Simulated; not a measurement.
**GaAsH₆S: geometry relaxation (part 1 of 2)**

System: GaAsH₆S.
Method: UKS B3LYP/def2-SVP.

The input holds or restrains some coordinates. It belongs to a series of runs on one base structure; here: pulled along the bonds that form and break, towards end A. Figures and captions count atoms from 1; the log counts them from 0 in places.

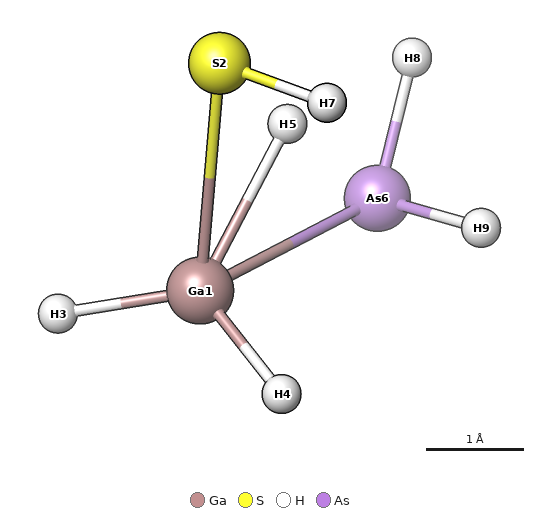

Figure 1. The structure as given in the input (ball-and-stick view, seen at a tilt; atoms are numbered from 1 in the order of the input). Sticks mark near contacts.

Input
```yaml
crystal:
  periodic: [false, false, false]
  atoms:
    - { symbol: Ga, position_ang: [-1.1739, -0.0514, -0.7388] }
    - { symbol: S, position_ang: [1.3072, -0.4494, -1.5815] }
    - { symbol: H, position_ang: [-2.1025, -1.1427, -1.3407] }
    - { symbol: H, position_ang: [-1.5311, 1.4699, -0.77] }
    - { symbol: H, position_ang: [0.5807, -0.5114, 0.0625] }
    - { symbol: As, position_ang: [-0.188, -0.3684, 1.8813] }
    - { symbol: H, position_ang: [1.5845, 0.8304, -1.3348] }
    - { symbol: H, position_ang: [1.2334, -0.8394, 2.0418] }
    - { symbol: H, position_ang: [0.2897, 1.0623, 1.7803] }
magnetization:
  spin_polarized: true
basis:
  gaussian: { orbitals: def2-SVP }
hamiltonian:
  xc: b3lyp
relax:
  f_tol: 0.15
  max_steps: 25
  restrain:
    - { distance: [0, 5], at: 3.71, k: 30.0 }
    - { distance: [4, 1], at: 2.66, k: 30.0 }
    - { distance: [0, 1], at: 2.27, k: 30.0 }
    - { distance: [4, 5], at: 1.5, k: 30.0 }
output:
  orbitals: {}
```

Run on 4 threads of Arm Neoverse N1, 16 GiB of memory available, shared host.

Launched with:
```bash
dft run input.yaml --threads 4 --pin off --max-ram 5120MiB --backend cpu --events-out ev --progress --plain --runs-dir out
```

Log
```
The last accepted step is kept in [file] (removed where the run ends without a failure and the disk answers)
Engine: dft, aarch64-unknown-linux-gnu
Functional definition: B3LYP
  parameter a0 = 0.2
  parameter ax = 0.72
  parameter ac = 0.81
  exchange = (1 - a0 - ax)*slater_x + ax*b88_x + a0*exact_x
  correlation = (1 - ac)*vwn_rpa_c + ac*lyp_c
1174 factors; integrals over basis functions are off by at most 4.3e-4 eV
mean field evaluation 1: about -124135.7028 eV, gradient 1.9e1 eV
mean field evaluation 2: about -124135.0631 eV, gradient 2.4e1 eV
mean field evaluation 4: about -124136.8680 eV, gradient 1.5e0 eV
mean field evaluation 8: about -124136.8874 eV, gradient 1.6e-2 eV
mean field -124136.88738593 eV, -4561.9464684287 hartree, gradient 3.1e-5 eV, S^2 0.000000; 0 other end points of the search recorded, 0 dependent functions left out
the calculation of the forces begins
reference -124136.88764105 eV, -4561.9464778041 hartree; 43, 43 occupied and 69, 69 virtual orbitals, 1174 factors
relax step   1: F+E_penalty+E_count = -124136.88738593 eV  Δ(F+E_penalty+E_count) = +0.000e0 eV  max|allowed force component| = 1.128e0 eV/Å  E_restraint = 28.70930628 eV  max|allowed force component, restraints' pulls added| = 3.659e1 eV/Å  Δτ_max = 0.0000 Å  (28 SCF iters, accepted)
  distance Ga 0 - As 5 = 2.8173 Å
  distance H 4 - S 1 = 1.7984 Å
  distance Ga 0 - S 1 = 2.6504 Å
  distance H 4 - As 5 = 1.9797 Å
these checks for a lower state are left out or cut short: starts, cluster_reference, orbital_swaps, neighbouring_geometries, increment
1174 factors; integrals over basis functions are off by at most 4.5e-4 eV
mean field evaluation 16: about -124136.9173 eV, gradient 8.1e-1 eV
mean field -124136.93254483 eV, -4561.9481279875 hartree, gradient 8.3e-5 eV, S^2 0.000000; 0 other end points of the search recorded, 0 dependent functions left out
the calculation of the forces begins
reference -124136.93280224 eV, -4561.9481374471 hartree; 43, 43 occupied and 69, 69 virtual orbitals, 1174 factors
relax step   2: F+E_penalty+E_count = -124136.93254483 eV  Δ(F+E_penalty+E_count) = -4.516e-2 eV  max|allowed force component| = 1.648e0 eV/Å  E_restraint = 14.93452308 eV  max|allowed force component, restraints' pulls added| = 2.634e1 eV/Å  Δτ_max = 0.1949 Å  (32 SCF iters, accepted)
  distance Ga 0 - As 5 = 3.0477 Å
  distance H 4 - S 1 = 2.0656 Å
  distance Ga 0 - S 1 = 2.5836 Å
  distance H 4 - As 5 = 1.8245 Å
these checks for a lower state are left out or cut short: starts, cluster_reference, orbital_swaps, neighbouring_geometries, increment
1174 factors; integrals over basis functions are off by at most 5.7e-4 eV
mean field -124137.26736814 eV, -4561.9604325173 hartree, gradient 6.0e-5 eV, S^2 0.000000; 0 other end points of the search recorded, 0 dependent functions left out
the calculation of the forces begins
reference -124137.26762872 eV, -4561.9604420933 hartree; 43, 43 occupied and 69, 69 virtual orbitals, 1174 factors
relax step   3: F+E_penalty+E_count = -124137.26736814 eV  Δ(F+E_penalty+E_count) = -3.348e-1 eV  max|allowed force component| = 2.362e0 eV/Å  E_restraint = 5.66018856 eV  max|allowed force component, restraints' pulls added| = 1.498e1 eV/Å  Δτ_max = 0.1949 Å  (31 SCF iters, accepted)
  distance Ga 0 - As 5 = 3.2676 Å
  distance H 4 - S 1 = 2.3324 Å
  distance Ga 0 - S 1 = 2.4789 Å
  distance H 4 - As 5 = 1.6749 Å
these checks for a lower state are left out or cut short: starts, cluster_reference, orbital_swaps, neighbouring_geometries, increment
1174 factors; integrals over basis functions are off by at most 6.6e-4 eV
mean field evaluation 32: about -124137.5997 eV, gradient 1.4e-5 eV
mean field -124137.59969645 eV, -4561.9726453575 hartree, gradient 1.4e-5 eV, S^2 0.000000; 0 other end points of the search recorded, 0 dependent functions left out
the calculation of the forces begins
reference -124137.59995921 eV, -4561.9726550135 hartree; 43, 43 occupied and 69, 69 virtual orbitals, 1174 factors
relax step   4: F+E_penalty+E_count = -124137.59969645 eV  Δ(F+E_penalty+E_count) = -3.323e-1 eV  max|allowed force component| = 1.997e0 eV/Å  E_restraint = 0.86382316 eV  max|allowed force component, restraints' pulls added| = 6.068e0 eV/Å  Δτ_max = 0.1949 Å  (29 SCF iters, accepted)
  distance Ga 0 - As 5 = 3.5117 Å
  distance H 4 - S 1 = 2.5618 Å
  distance Ga 0 - S 1 = 2.3390 Å
  distance H 4 - As 5 = 1.5621 Å
these checks for a lower state are left out or cut short: starts, cluster_reference, orbital_swaps, neighbouring_geometries, increment
1174 factors; integrals over basis functions are off by at most 7.5e-4 eV
mean field -124137.88709193 eV, -4561.9832069466 hartree, gradient 1.1e-5 eV, S^2 0.000000; 0 other end points of the search recorded, 0 dependent functions left out
the calculation of the forces begins
reference -124137.88735598 eV, -4561.9832166500 hartree; 43, 43 occupied and 69, 69 virtual orbitals, 1174 factors
relax step   5: F+E_penalty+E_count = -124137.88709193 eV  Δ(F+E_penalty+E_count) = -2.874e-1 eV  max|allowed force component| = 1.836e0 eV/Å  E_restraint = 0.02639797 eV  max|allowed force component, restraints' pulls added| = 1.836e0 eV/Å  Δτ_max = 0.1947 Å  (30 SCF iters, accepted)
  distance Ga 0 - As 5 = 3.6864 Å
  distance H 4 - S 1 = 2.6722 Å
  distance Ga 0 - S 1 = 2.2571 Å
  distance H 4 - As 5 = 1.5298 Å
these checks for a lower state are left out or cut short: starts, cluster_reference, orbital_swaps, neighbouring_geometries, increment
1174 factors; integrals over basis functions are off by at most 7.8e-4 eV
mean field -124138.06515517 eV, -4561.9897506497 hartree, gradient 8.7e-6 eV, S^2 0.000000; 0 other end points of the search recorded, 0 dependent functions left out
the calculation of the forces begins
reference -124138.06542298 eV, -4561.9897604916 hartree; 43, 43 occupied and 69, 69 virtual orbitals, 1174 factors
relax step   6: F+E_penalty+E_count = -124138.06515517 eV  Δ(F+E_penalty+E_count) = -1.781e-1 eV  max|allowed force component| = 6.127e-1 eV/Å  E_restraint = 0.02465484 eV  max|allowed force component, restraints' pulls added| = 6.113e-1 eV/Å  Δτ_max = 0.1800 Å  (30 SCF iters, accepted)
  distance Ga 0 - As 5 = 3.7185 Å
  distance H 4 - S 1 = 2.6793 Å
  distance Ga 0 - S 1 = 2.2492 Å
  distance H 4 - As 5 = 1.5276 Å
these checks for a lower state are left out or cut short: starts, cluster_reference, orbital_swaps, neighbouring_geometries, increment
1174 factors; integrals over basis functions are off by at most 7.3e-4 eV
mean field -124138.09445363 eV, -4561.9908273483 hartree, gradient 2.0e-5 eV, S^2 0.000000; 0 other end points of the search recorded, 0 dependent functions left out
the calculation of the forces begins
reference -124138.09472290 eV, -4561.9908372439 hartree; 43, 43 occupied and 69, 69 virtual orbitals, 1174 factors
relax step   7: F+E_penalty+E_count = -124138.09445363 eV  Δ(F+E_penalty+E_count) = -2.930e-2 eV  max|allowed force component| = 4.961e-1 eV/Å  E_restraint = 0.00822988 eV  max|allowed force component, restraints' pulls added| = 1.946e-1 eV/Å  Δτ_max = 0.2000 Å  (29 SCF iters, accepted)
  distance Ga 0 - As 5 = 3.7117 Å
  distance H 4 - S 1 = 2.6705 Å
  distance Ga 0 - S 1 = 2.2589 Å
  distance H 4 - As 5 = 1.5177 Å
these checks for a lower state are left out or cut short: starts, cluster_reference, orbital_swaps, neighbouring_geometries, increment
1174 factors; integrals over basis functions are off by at most 6.9e-4 eV
mean field -124138.10106796 eV, -4561.9910704203 hartree, gradient 1.8e-5 eV, S^2 0.000000; 0 other end points of the search recorded, 0 dependent functions left out
the calculation of the forces begins
reference -124138.10133832 eV, -4561.9910803561 hartree; 43, 43 occupied and 69, 69 virtual orbitals, 1174 factors
relax step   8: F+E_penalty+E_count = -124138.10106796 eV  Δ(F+E_penalty+E_count) = -6.614e-3 eV  max|allowed force component| = 5.134e-1 eV/Å  E_restraint = 0.00738778 eV  max|allowed force component, restraints' pulls added| = 9.346e-2 eV/Å  Δτ_max = 0.1369 Å  (28 SCF iters, accepted)
  distance Ga 0 - As 5 = 3.7114 Å
  distance H 4 - S 1 = 2.6696 Å
  distance Ga 0 - S 1 = 2.2577 Å
  distance H 4 - As 5 = 1.5157 Å
1174 factors; integrals over basis functions are off by at most 6.9e-4 eV
mean field evaluation 64: about -124136.8001 eV, gradient 1.9e1 eV
```

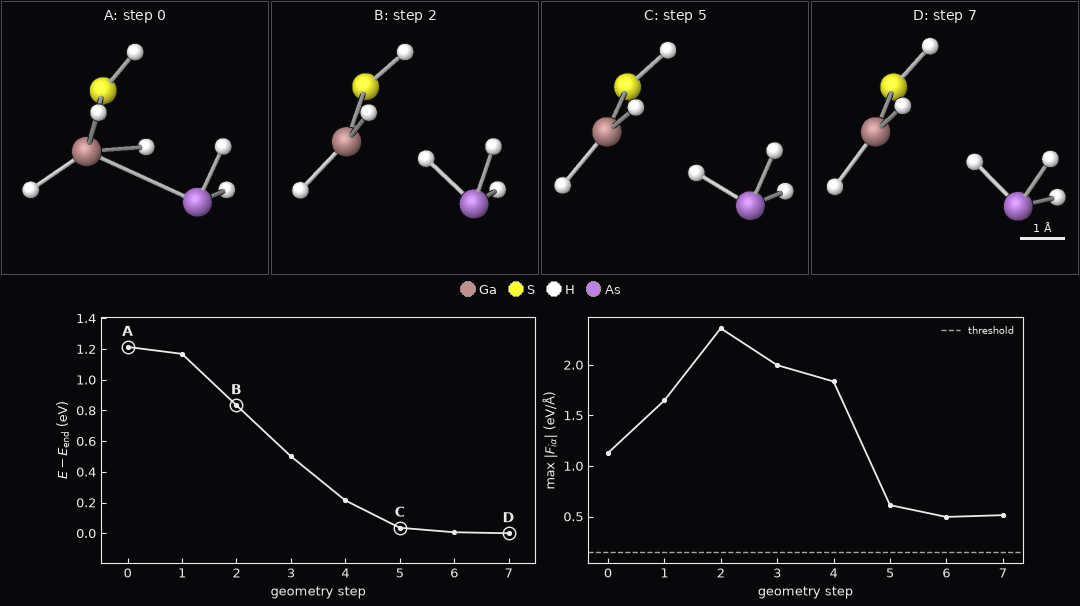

Figure 2. Frames of the restrained relaxation (ball-and-stick view, seen at a tilt) above the curves, on which the letters mark them (the first geometry is step 0 here and step 1 in the log).

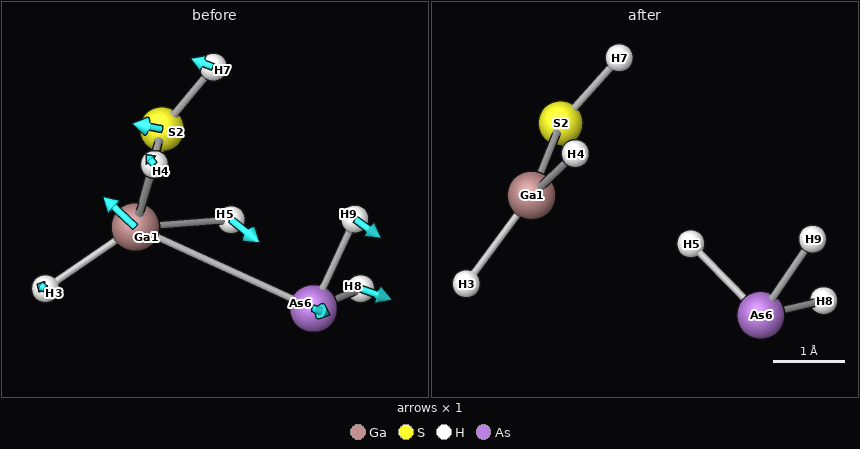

Figure 3. Before (left) and after (right) the restrained relaxation, at one scale (ball-and-stick view, seen at a tilt). The teal arrows give the displacements, at true length. The largest move after the best rigid fit is that of Ga1, 0.66 Å. By element the largest moves are Ga 0.66 Å, H 0.60 Å, S 0.48 Å, As 0.32 Å. Among the contacts that change: Ga1–As6 2.817 → 3.711 Å, Ga1–H5 1.983 → 2.599 Å, H5–As6 1.980 → 1.516 Å, Ga1–S2 2.650 → 2.258 Å. New bonds form: H5–As6 (1.98 → 1.52 Å). Among the angles that change: S2–Ga1–H4 110.7° → 119.0°, Ga1–S2–H7 89.5° → 94.9°, H3–Ga1–H4 122.6° → 127.5°. Over 7 geometry steps the energy falls by 1.214 eV. Largest force component: 1.1 eV/Å at the start, 0.51 eV/Å at the end. (Atoms are counted from 1 in the order of the input.)

The B3LYP/def2-SVP relaxation behind this (9 atoms in its input) took 46 s (wall time) on 4 threads of Arm Neoverse N1. The machine was shared, and the program was a development build.
